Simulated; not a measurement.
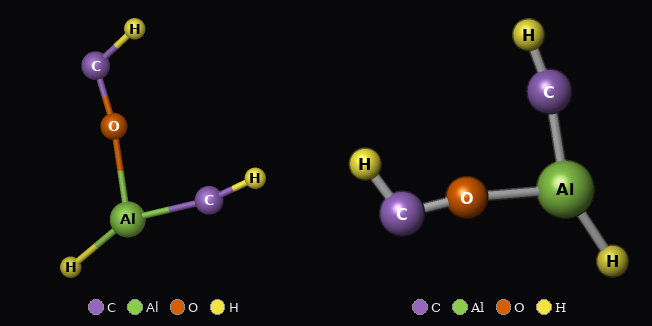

(Drawn from a calculation with the program.)

Both panels show the same species.

Identify the structure.

Formula C₂H₃AlO. The point group is Cs. All atoms lie on one plane. Coordination, clear cases only: 1 C bent.

Time and hardware: the run behind this (7 atoms in its input) took 19 s (wall time) on 2 threads of Arm Neoverse V2. The host was shared with other jobs. The program was a development build.
